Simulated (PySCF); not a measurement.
# C3H7BS: NMR shielding calculation

The run: NMR shielding calculation of C3H7BS, SMILES C=CBSC. Method and program: GIAO WP04/pcSseg-2 NMR shielding, non-relativistic, gas phase (PySCF 2.14.0).

The geometry comes from this level: PBE0-D3(BJ)/def2-SVP. Figures and captions count atoms from 1; the log counts them from 0 in places.

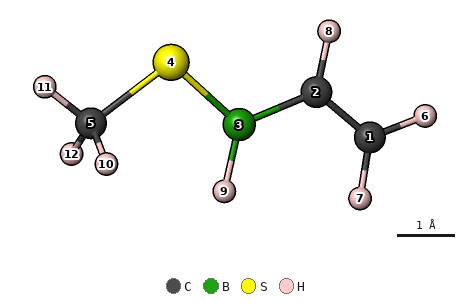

Figure 1. The structure (ball-and-stick view, seen at a tilt; atoms are numbered from 1 in the order of the input). Bond lengths as drawn: B–C 1.55 Å, B–H 1.21 Å, B–S 1.78 Å, C–C 1.34 Å, C–H 1.10 Å and C–S 1.82 Å.

Input:
```
{"job": {"kind": "nmr", "xc": "WP04", "basis": "pcSseg-2", "pop": false}, "charge": 0, "multiplicity": 1}
C      2.628796     0.286468    -0.641735
C      1.404364    -0.137097    -0.997426
B      0.196369     0.014932    -0.045103
S     -1.404341    -0.538832    -0.577343
C     -2.499994    -0.171521     0.822861
H      3.501735     0.194536    -1.298393
H      2.802788     0.747780     0.336619
H      1.285800    -0.594795    -1.988329
H      0.322429     0.501413     1.055892
H     -2.585969     0.913016     0.970788
H     -3.490961    -0.580736     0.585745
H     -2.126244    -0.642025     1.741208
```

The first line tells a small driver script what to run in PySCF; the rest is the geometry in Å.

Hardware: 1 CPU thread, shared host.

Run as:
```bash
OMP_NUM_THREADS=1 python <driver script> task.json out
```

Log:
```
coarse grid: 10312 points
cycle   1  E = -549.3020707714  dE =  1.871e-01  |g| = 5.629e-01  |ddm| = 2.232e+00
cycle   2  E = -549.2740950090  dE =  2.798e-02  |g| = 6.364e-01  |ddm| = 9.442e-01
cycle   3  E = -549.3817773639  dE = -1.077e-01  |g| = 1.167e-01  |ddm| = 5.057e-01
cycle   4  E = -549.3845847436  dE = -2.807e-03  |g| = 4.901e-02  |ddm| = 9.725e-02
cycle   5  E = -549.3851244627  dE = -5.397e-04  |g| = 1.910e-02  |ddm| = 3.848e-02
cycle   6  E = -549.3852200193  dE = -9.556e-05  |g| = 3.842e-03  |ddm| = 1.821e-02
cycle   7  E = -549.3852239508  dE = -3.932e-06  |g| = 1.198e-03  |ddm| = 3.920e-03
final grid: 94184 points
cycle   8  E = -549.3993990479  dE = -1.248e-04  |g| = 7.672e-03  |ddm| = 4.579e-02
cycle   9  E = -549.3993897453  dE =  9.303e-06  |g| = 9.666e-03  |ddm| = 1.074e-02
cycle  10  E = -549.3994136373  dE = -2.389e-05  |g| = 9.067e-04  |ddm| = 6.510e-03
cycle  11  E = -549.3994138114  dE = -1.741e-07  |g| = 5.225e-04  |ddm| = 1.486e-03
cycle  12  E = -549.3994138725  dE = -6.111e-08  |g| = 2.241e-04  |ddm| = 5.087e-04
cycle  13  E = -549.3994138844  dE = -1.187e-08  |g| = 6.038e-05  |ddm| = 1.538e-04
cycle  14  E = -549.3994138853  dE = -9.110e-10  |g| = 1.328e-05  |ddm| = 4.393e-05
```

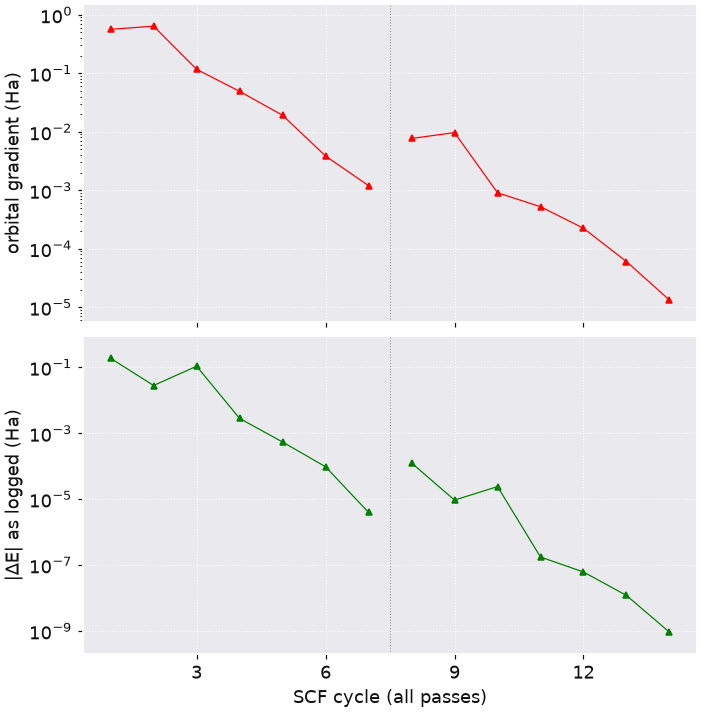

Figure 2. Convergence of the self-consistent field: orbital gradient and size of the energy change against the SCF cycle. The dotted line marks the change from a coarse to the final integration grid. The first 7 cycles use a coarse grid, the final grid takes over at cycle 8, and the field converges after 14 cycles in all.

```
converged SCF energy = -549.3994138853

GIAO shielding tensors (ppm)
atom      isotropic    diamagn.    paramagn.     s11        s22        s33       span
  0 C       19.675     252.282    -232.606   -101.723     18.935    141.813    243.536
  1 C       22.754     253.439    -230.685   -104.904     10.927    162.238    267.142
  2 B       27.563     197.959    -170.396    -36.110     22.278     96.522    132.633
  3 S      382.974    1062.435    -679.462    187.952    473.788    487.181    299.228
  4 C      150.203     241.579     -91.376    132.801    144.114    173.695     40.893
  5 H       25.423      28.358      -2.936     22.694     25.074     28.499      5.805
  6 H       25.551      32.121      -6.571     22.189     25.199     29.264      7.076
  7 H       25.160      31.535      -6.375     20.939     24.821     29.721      8.782
  8 H       25.544      34.516      -8.972     20.467     25.888     30.276      9.808
  9 H       29.201      30.188      -0.987     24.770     27.440     35.393     10.623
 10 H       29.742      28.092       1.650     25.152     27.732     36.343     11.192
 11 H       29.207      30.451      -1.244     24.806     27.519     35.297     10.491
```

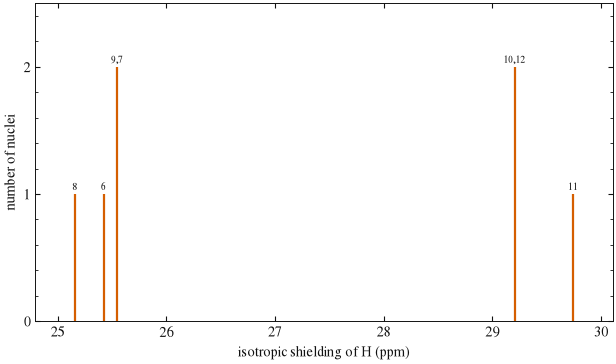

Figure 3. Isotropic shieldings of the hydrogen nuclei in this fixed geometry, labelled by atom number; shielding grows to the right, so chemical shift grows to the left. The least shielded is H8 (25.2 ppm), the most shielded H11 (29.7 ppm).

Results in brief:

```tsv
quantity	value
outcome	converged
total energy	−549.399414 hartree
HOMO	−8.28 eV
LUMO	−3.45 eV
dipole moment	0.94 D
isotropic shielding, C	19.7 to 150.2 ppm
isotropic shielding, B	27.6 ppm
isotropic shielding, S	383.0 ppm
isotropic shielding, H	25.2 to 29.7 ppm
wall time	34 s
peak memory	1.1 GiB
```

Hardware used: one thread of Arm Neoverse V2. The machine was shared with other jobs.
